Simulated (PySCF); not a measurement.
**Geometry relaxation of SiH2Cl2F2**

SiH2Cl2F2, SMILES Cl[Si]Cl.F.F, computed with PBE0-D3(BJ)/def2-SVPD geometry optimisation, gas phase (PySCF 2.14.0).

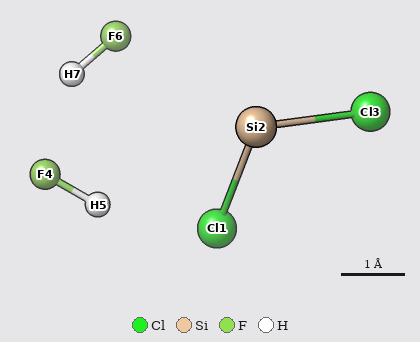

Fig. 1: The starting structure (ball-and-stick view, seen at a tilt; atoms are numbered from 1 in the order of the input).

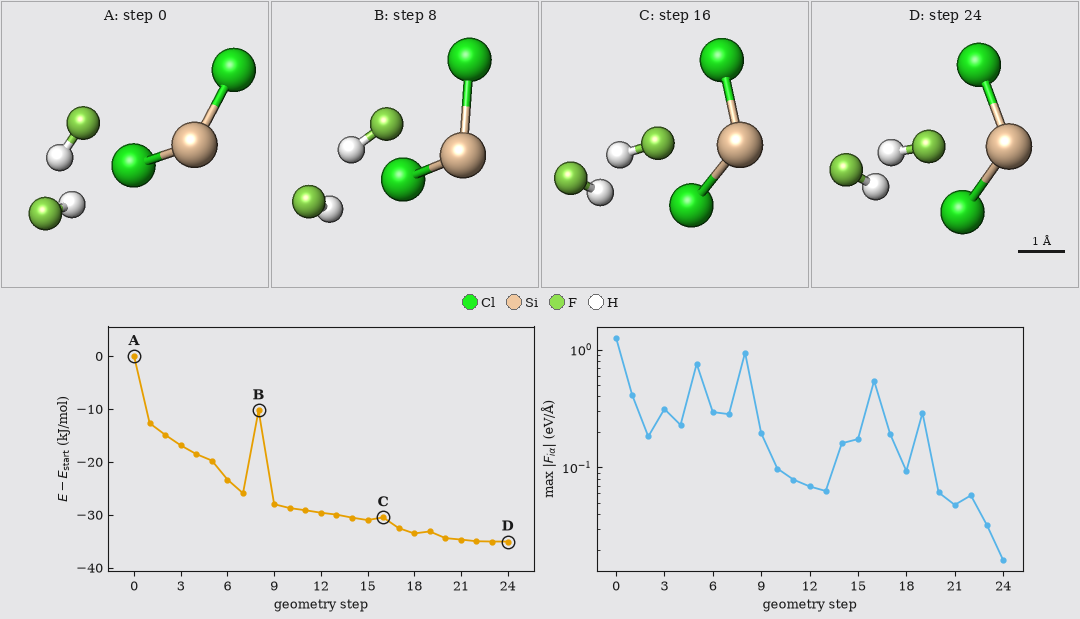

Fig. 2: Frames of the relaxation (ball-and-stick view, seen at a tilt) above the curves, on which the letters mark them (steps are counted from 0).

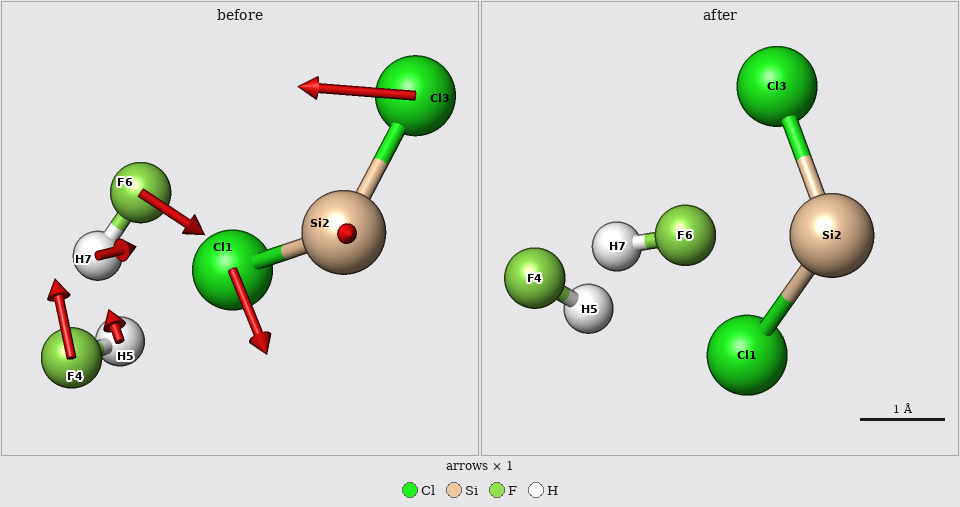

Fig. 3: Before (left) and after (right) the relaxation, at one scale (ball-and-stick view, seen at a tilt). The red arrows give the displacements, at true length. After 24 geometry steps the energy has fallen by 35.0 kJ/mol. The largest force component goes from 1.3 to 0.016 eV/Å. The atom that moves furthest after the best rigid fit is Cl3 (1.44 Å). By element the largest moves are Cl 1.44 Å, F 1.03 Å, H 0.62 Å, Si 0.31 Å. Distances before and after: Cl1–Si2 2.092 → 2.218 Å, Si2–Cl3 2.033 → 2.118 Å, F6–H7 0.933 → 0.970 Å, F4–H5 0.972 → 0.955 Å. (Atoms are counted from 1 in the order of the input.)

The input and output of the run follow.

Input file
```
{"job": {"xc": "PBE0", "basis": "def2-SVPD", "d3": "d3bj", "grid": 2, "kind": "geom", "shake": 0.01}, "charge": 0, "multiplicity": 1, "parts": [{"atoms": "0-2", "charge": 0, "multiplicity": 1}, {"atoms": "3-4", "charge": 0, "multiplicity": 1}, {"atoms": "5-6", "charge": 0, "multiplicity": 1}]}
Cl    -1.315665    -0.271900    -0.250133
Si     0.472372    -0.063665     0.815696
Cl     1.550759    -1.456322    -0.199073
F     -1.944121     2.521724     0.148124
H     -1.940160     1.555694     0.037156
F      0.514455     2.688919    -0.270655
H     -0.356037     2.979005    -0.102589
```

The first line tells a small driver script what to run in PySCF; the rest is the geometry in Å.

Launch command:
```bash
OMP_NUM_THREADS=1 python <driver script> task.json out
```

The program's output
```
step   0  E = -1409.74637801  max force = 0.024607
step   1  E = -1409.75120051  max force = 0.008022
step   2  E = -1409.75203962  max force = 0.003556
step   3  E = -1409.75279862  max force = 0.006090
step   4  E = -1409.75342675  max force = 0.004457
step   5  E = -1409.75389271  max force = 0.014731
step   6  E = -1409.75525778  max force = 0.005737
step   7  E = -1409.75624379  max force = 0.005506
step   8  E = -1409.75028279  max force = 0.018356
step   9  E = -1409.75703154  max force = 0.003792
step  10  E = -1409.75731184  max force = 0.001902
step  11  E = -1409.75746718  max force = 0.001530
step  12  E = -1409.75764575  max force = 0.001340
step  13  E = -1409.75778093  max force = 0.001224
step  14  E = -1409.75799929  max force = 0.003118
step  15  E = -1409.75817546  max force = 0.003380
step  16  E = -1409.75798080  max force = 0.010576
step  17  E = -1409.75875174  max force = 0.003718
step  18  E = -1409.75913713  max force = 0.001811
step  19  E = -1409.75899308  max force = 0.005644
step  20  E = -1409.75947343  max force = 0.001190
step  21  E = -1409.75957755  max force = 0.000934
step  22  E = -1409.75969928  max force = 0.001124
step  23  E = -1409.75971880  max force = 0.000627
step  24  E = -1409.75972149  max force = 0.000316
optimisation converged
```

Trajectory as extended XYZ (Å, eV, eV/Å), 25 frames, from step=0 to step=24
```
7
Properties=species:S:1:pos:R:3:forces:R:3 step=0 energy=-38361.15288
Cl   -1.3157   -0.2719   -0.2501   -1.0465  -0.2911  -0.6142
Si    0.4724   -0.0637    0.8157    0.3650   0.9432   1.1727
Cl    1.5508   -1.4563   -0.1991    0.7316  -0.7991  -0.5965
F    -1.9441    2.5217    0.1481   -0.3168  -0.9098  -0.0414
H    -1.9402    1.5557    0.0372    0.0563   1.2653   0.1178
F     0.5145    2.6889   -0.2707    0.4662  -0.0249  -0.0401
H    -0.3560    2.9790   -0.1026   -0.2560  -0.1836   0.0017
7
Properties=species:S:1:pos:R:3:forces:R:3 step=1 energy=-38361.28411
Cl   -1.3869   -0.3066   -0.2550    0.3256   0.1059   0.2859
Si    0.4980   -0.0145    0.8650   -0.2331  -0.2109  -0.3561
Cl    1.6306   -1.4257   -0.2102   -0.0209   0.1778   0.1058
F    -1.9994    2.5745    0.0830    0.0877   0.4125   0.0305
H    -1.9840    1.6383    0.0671   -0.1163  -0.3887  -0.1040
F     0.5817    2.6823   -0.1847   -0.0360  -0.1888  -0.0101
H    -0.3470    2.8203   -0.1757   -0.0071   0.0923   0.0479
7
Properties=species:S:1:pos:R:3:forces:R:3 step=2 energy=-38361.30694
Cl   -1.3799   -0.2903   -0.2193    0.1636  -0.0281   0.1176
Si    0.5120   -0.0098    0.8599   -0.1766  -0.0042  -0.1092
Cl    1.6539   -1.4017   -0.2188    0.0021   0.0860  -0.0130
F    -1.9592    2.5806    0.0934   -0.1829   0.1306   0.0097
H    -2.0359    1.6420    0.0264    0.0955   0.0275  -0.0274
F     0.5588    2.5997   -0.1902    0.1508  -0.0695  -0.0249
H    -0.3418    2.8632   -0.1546   -0.0526  -0.1423   0.0472
7
Properties=species:S:1:pos:R:3:forces:R:3 step=3 energy=-38361.32760
Cl   -1.3776   -0.3035   -0.1890    0.0021   0.0283  -0.0066
Si    0.5094    0.0077    0.8550   -0.0587   0.0660   0.0998
Cl    1.6766   -1.3490   -0.2326    0.0423   0.0255  -0.0880
F    -2.0012    2.6136    0.1028    0.0285  -0.2858  -0.0838
H    -2.0322    1.6708   -0.0084    0.0110   0.3132   0.0711
F     0.5650    2.5343   -0.2021   -0.0144  -0.0549   0.0019
H    -0.3247    2.8288   -0.1248   -0.0108  -0.0924   0.0056
7
Properties=species:S:1:pos:R:3:forces:R:3 step=4 energy=-38361.34469
Cl   -1.3784   -0.2912   -0.1587   -0.1391   0.0181  -0.0883
Si    0.5042    0.0437    0.8619    0.0632   0.0822   0.2292
Cl    1.6902   -1.2709   -0.2566    0.0586   0.0214  -0.1184
F    -1.9982    2.6367    0.0838    0.0760  -0.1673  -0.0494
H    -2.0375    1.6958   -0.0137   -0.0280   0.1536   0.0497
F     0.5599    2.4604   -0.2087    0.0337  -0.0850   0.0171
H    -0.3223    2.7702   -0.1028   -0.0643  -0.0229  -0.0398
7
Properties=species:S:1:pos:R:3:forces:R:3 step=5 energy=-38361.35737
Cl   -1.3854   -0.2323   -0.0071   -0.7575  -0.0545  -0.3472
Si    0.4785    0.2223    0.9282    0.5993  -0.1005   0.6963
Cl    1.7347   -0.8398   -0.3780    0.1292  -0.0022  -0.1504
F    -1.9560    2.7349    0.0012    0.3867   0.2106   0.0152
H    -2.0833    1.8079   -0.0302   -0.2194  -0.4248   0.0130
F     0.5374    2.0802   -0.2066    0.1112   0.0826  -0.0547
H    -0.3042    2.4944   -0.0701   -0.2494   0.2888  -0.1722
7
Properties=species:S:1:pos:R:3:forces:R:3 step=6 energy=-38361.39451
Cl   -1.3996   -0.2607   -0.0645   -0.2950   0.0054  -0.1384
Si    0.4857    0.1229    0.9246    0.2536   0.0451   0.2218
Cl    1.7152   -1.0383   -0.3235    0.0183   0.0754  -0.0575
F    -1.9438    2.6795    0.0293    0.1003   0.2046   0.0053
H    -2.0665    1.7490   -0.0050   -0.0864  -0.2779   0.0048
F     0.5526    2.2917   -0.2132    0.0970  -0.1764   0.0630
H    -0.3307    2.6147   -0.1125   -0.0879   0.1239  -0.0989
7
Properties=species:S:1:pos:R:3:forces:R:3 step=7 energy=-38361.42134
Cl   -1.4181   -0.2460   -0.0212   -0.2831  -0.0097  -0.1223
Si    0.4791    0.1499    0.9548    0.2459   0.0382   0.1839
Cl    1.7216   -0.9388   -0.3484    0.0016   0.0699  -0.0417
F    -1.9237    2.6884    0.0093    0.1019   0.2088  -0.0193
H    -2.0780    1.7608    0.0008   -0.0634  -0.2602   0.0132
F     0.5495    2.2120   -0.1996    0.0810  -0.1096   0.0435
H    -0.3236    2.5796   -0.1444   -0.0839   0.0625  -0.0572
7
Properties=species:S:1:pos:R:3:forces:R:3 step=8 energy=-38361.25914
Cl   -1.5071   -0.1951    0.1817   -0.1845  -0.0039   0.0376
Si    0.4516    0.2794    1.0864    0.2803  -0.2659  -0.1717
Cl    1.7102   -0.4327   -0.4571    0.2485  -0.7237   0.1484
F    -1.7983    2.7176   -0.1183    0.0632  -0.0323  -0.0264
H    -2.1105    1.8355    0.0374    0.0304  -0.0885  -0.0392
F     0.5336    1.8922   -0.1531   -0.3065   0.9439   0.0018
H    -0.3155    2.3378   -0.2503   -0.1315   0.1704   0.0495
7
Properties=species:S:1:pos:R:3:forces:R:3 step=9 energy=-38361.44278
Cl   -1.4761   -0.2111    0.0817   -0.1670  -0.0109  -0.0222
Si    0.4633    0.2177    1.0222    0.1950  -0.0445  -0.0266
Cl    1.7178   -0.6922   -0.4094   -0.0158  -0.0498   0.0530
F    -1.8580    2.7002   -0.0578    0.0565   0.0696  -0.0342
H    -2.0913    1.7861    0.0250    0.0068  -0.1114  -0.0148
F     0.5430    2.0525   -0.1650    0.0351   0.1064   0.0195
H    -0.3178    2.4692   -0.2089   -0.1105   0.0406   0.0252
7
Properties=species:S:1:pos:R:3:forces:R:3 step=10 energy=-38361.45041
Cl   -1.4773   -0.2066    0.0548   -0.0648  -0.0384  -0.0157
Si    0.4770    0.1865    0.9946    0.0928   0.0131   0.0342
Cl    1.7120   -0.8014   -0.3973   -0.0542   0.0457  -0.0076
F    -1.8743    2.6834   -0.0466   -0.0006   0.0755  -0.0399
H    -2.0709    1.7574    0.0224    0.0133  -0.0523  -0.0152
F     0.5438    2.1338   -0.1499    0.0978  -0.0374  -0.0123
H    -0.3272    2.5239   -0.2044   -0.0844  -0.0061   0.0565
7
Properties=species:S:1:pos:R:3:forces:R:3 step=11 energy=-38361.45463
Cl   -1.4858   -0.2065    0.0824   -0.0417  -0.0103   0.0027
Si    0.4820    0.1927    1.0037    0.0787   0.0145  -0.0159
Cl    1.7031   -0.7715   -0.4157   -0.0429   0.0215   0.0048
F    -1.8652    2.6865   -0.0652    0.0005   0.0092  -0.0181
H    -2.0673    1.7611    0.0148    0.0067  -0.0200  -0.0201
F     0.5447    2.1217   -0.1504    0.0386  -0.0412   0.0375
H    -0.3325    2.5051   -0.1898   -0.0399   0.0263   0.0091
7
Properties=species:S:1:pos:R:3:forces:R:3 step=12 energy=-38361.45949
Cl   -1.5109   -0.1920    0.1566    0.0279   0.0227   0.0281
Si    0.5039    0.2115    1.0133   -0.0124  -0.0112  -0.0114
Cl    1.6728   -0.7102   -0.4722   -0.0039  -0.0432  -0.0213
F    -1.8469    2.6854   -0.1107    0.0177  -0.0689  -0.0108
H    -2.0511    1.7585   -0.0064   -0.0030   0.0325  -0.0191
F     0.5393    2.0883   -0.1140   -0.0062   0.0442   0.0312
H    -0.3393    2.4791   -0.1777   -0.0202   0.0238   0.0033
7
Properties=species:S:1:pos:R:3:forces:R:3 step=13 energy=-38361.46317
Cl   -1.5179   -0.1811    0.1965    0.0588   0.0193   0.0400
Si    0.5249    0.2110    1.0106   -0.0630  -0.0044  -0.0055
Cl    1.6445   -0.7146   -0.5075    0.0115  -0.0391  -0.0396
F    -1.8402    2.6772   -0.1374    0.0052  -0.0627  -0.0073
H    -2.0417    1.7491   -0.0234   -0.0033   0.0403  -0.0127
F     0.5400    2.1016   -0.0882   -0.0243   0.0259   0.0399
H    -0.3465    2.4794   -0.1611    0.0151   0.0207  -0.0148
7
Properties=species:S:1:pos:R:3:forces:R:3 step=14 energy=-38361.46911
Cl   -1.5311   -0.1627    0.3131    0.1127   0.0546   0.0570
Si    0.5772    0.2052    1.0019   -0.1603  -0.0244   0.0354
Cl    1.5636   -0.7166   -0.6063    0.0447  -0.0146  -0.0728
F    -1.8238    2.6581   -0.2149   -0.0072  -0.1076  -0.0048
H    -2.0213    1.7309   -0.0632   -0.0003   0.0777  -0.0083
F     0.5408    2.1296   -0.0032   -0.0838   0.0274   0.0012
H    -0.3563    2.4816   -0.1349    0.0942  -0.0132  -0.0077
7
Properties=species:S:1:pos:R:3:forces:R:3 step=15 energy=-38361.47391
Cl   -1.5372   -0.1381    0.4146    0.1300   0.0382   0.0625
Si    0.6117    0.2000    1.0015   -0.1738  -0.0337   0.0258
Cl    1.5006   -0.6987   -0.6783    0.0365   0.0072  -0.0650
F    -1.8099    2.6370   -0.2818   -0.0011  -0.0747  -0.0032
H    -2.0123    1.7184   -0.0880    0.0036   0.0570  -0.0077
F     0.5421    2.1445    0.0583   -0.1258   0.0322  -0.0130
H    -0.3574    2.4756   -0.1241    0.1308  -0.0262   0.0005
7
Properties=species:S:1:pos:R:3:forces:R:3 step=16 energy=-38361.46861
Cl   -1.4995   -0.0717    0.8941    0.3120   0.2677  -0.0837
Si    0.7497    0.1708    0.9731   -0.3510  -0.1215   0.0163
Cl    1.1647   -0.5559   -0.9709   -0.0158   0.1068   0.0226
F    -1.7390    2.5296   -0.5884    0.0825  -0.5391   0.3264
H    -1.9703    1.6802   -0.2038    0.0052   0.2249  -0.1543
F     0.5198    2.2085    0.3367   -0.5438   0.0849  -0.3163
H    -0.3412    2.4372   -0.0858    0.5109  -0.0236   0.1890
7
Properties=species:S:1:pos:R:3:forces:R:3 step=17 energy=-38361.48959
Cl   -1.5230   -0.0745    0.6767    0.0122  -0.0495   0.0483
Si    0.6691    0.1755    1.0078   -0.0144  -0.0131  -0.1058
Cl    1.3357   -0.6166   -0.8404   -0.0412   0.0730   0.0818
F    -1.7677    2.5585   -0.4361   -0.0544   0.1912  -0.1167
H    -2.0070    1.6865   -0.1369    0.0306  -0.1395   0.0461
F     0.5356    2.1865    0.1982    0.0173  -0.0165  -0.0138
H    -0.3363    2.4632   -0.1316    0.0500  -0.0457   0.0601
7
Properties=species:S:1:pos:R:3:forces:R:3 step=18 energy=-38361.50008
Cl   -1.5122   -0.0443    0.8175    0.0252   0.0220   0.0104
Si    0.6982    0.1772    0.9986   -0.0255  -0.0550  -0.0706
Cl    1.2266   -0.5506   -0.9211   -0.0376   0.0589   0.0685
F    -1.7510    2.5170   -0.5234    0.0371   0.0571  -0.0218
H    -1.9888    1.6636   -0.1735    0.0114  -0.0931   0.0247
F     0.5345    2.1955    0.2672   -0.0841   0.0537  -0.0442
H    -0.3238    2.4534   -0.1108    0.0736  -0.0436   0.0329
7
Properties=species:S:1:pos:R:3:forces:R:3 step=19 energy=-38361.49616
Cl   -1.4585    0.0144    1.1269    0.0851   0.1495  -0.1348
Si    0.7500    0.1765    0.9636   -0.0740  -0.0886   0.0118
Cl    0.9413   -0.3797   -1.0781   -0.0410   0.0593   0.0653
F    -1.6920    2.4045   -0.7061    0.1042  -0.2902   0.2584
H    -1.9396    1.6049   -0.2531   -0.0146   0.0705  -0.0897
F     0.5119    2.2472    0.4301   -0.2187   0.0351  -0.1930
H    -0.2897    2.4202   -0.0895    0.1590   0.0645   0.0820
7
Properties=species:S:1:pos:R:3:forces:R:3 step=20 energy=-38361.50923
Cl   -1.4977   -0.0029    0.9681    0.0039   0.0554  -0.0233
Si    0.7164    0.1816    0.9861   -0.0091  -0.0467  -0.0285
Cl    1.0774   -0.4547   -1.0028   -0.0181   0.0268   0.0290
F    -1.7186    2.4528   -0.6058    0.0525  -0.0612   0.0425
H    -1.9540    1.6177   -0.2117   -0.0042  -0.0233   0.0010
F     0.5286    2.2222    0.3391   -0.0399   0.0381  -0.0135
H    -0.3077    2.4423   -0.0996    0.0148   0.0109  -0.0073
7
Properties=species:S:1:pos:R:3:forces:R:3 step=21 energy=-38361.51206
Cl   -1.4996    0.0106    0.9938   -0.0041   0.0383  -0.0109
Si    0.7138    0.1842    0.9804    0.0021  -0.0341  -0.0103
Cl    1.0372   -0.4283   -1.0210   -0.0088   0.0173   0.0084
F    -1.7084    2.4285   -0.6207    0.0480  -0.0449   0.0323
H    -1.9404    1.5974   -0.2146   -0.0036  -0.0121  -0.0030
F     0.5282    2.2351    0.3554   -0.0189   0.0217  -0.0021
H    -0.3011    2.4455   -0.0994   -0.0147   0.0137  -0.0145
7
Properties=species:S:1:pos:R:3:forces:R:3 step=22 energy=-38361.51537
Cl   -1.4915    0.0520    1.1070    0.0062   0.0287  -0.0134
Si    0.7165    0.1934    0.9560   -0.0080   0.0047   0.0350
Cl    0.8845   -0.3204   -1.0898    0.0116  -0.0173  -0.0430
F    -1.6614    2.3455   -0.6815   -0.0038  -0.0578   0.0409
H    -1.8937    1.5341   -0.2345   -0.0016   0.0368  -0.0240
F     0.5152    2.2717    0.4178    0.0368  -0.0006   0.0221
H    -0.2873    2.4497   -0.0944   -0.0412   0.0055  -0.0177
7
Properties=species:S:1:pos:R:3:forces:R:3 step=23 energy=-38361.51590
Cl   -1.4963    0.0499    1.0773   -0.0047   0.0022   0.0050
Si    0.7141    0.1934    0.9584    0.0095   0.0029   0.0186
Cl    0.9184   -0.3426   -1.0794    0.0027  -0.0028  -0.0217
F    -1.6690    2.3589   -0.6640    0.0032   0.0027  -0.0072
H    -1.9021    1.5425   -0.2276   -0.0055  -0.0028   0.0012
F     0.5183    2.2674    0.4052    0.0269  -0.0129   0.0152
H    -0.2922    2.4483   -0.0949   -0.0322   0.0108  -0.0112
7
Properties=species:S:1:pos:R:3:forces:R:3 step=24 energy=-38361.51598
Cl   -1.4929    0.0533    1.0859   -0.0046   0.0018   0.0024
Si    0.7169    0.1943    0.9562    0.0062   0.0009   0.0091
Cl    0.9103   -0.3359   -1.0851    0.0017  -0.0029  -0.0125
F    -1.6665    2.3544   -0.6687    0.0020   0.0021   0.0010
H    -1.9018    1.5401   -0.2298   -0.0009  -0.0018  -0.0002
F     0.5177    2.2670    0.4088    0.0118  -0.0003   0.0082
H    -0.2930    2.4483   -0.0920   -0.0163   0.0003  -0.0080
```

Key numbers

| quantity | value |
| --- | --- |
| outcome | converged |
| total energy | −1409.759721 hartree |
| dipole moment | 0.88 D |
| point group | C1 |
| hardware | 1 CPU thread, shared host |
| wall time | 2.8 min |
| peak memory | 0.61 GiB |

Hardware: one thread of Arm Neoverse V2. The machine was shared with other jobs.
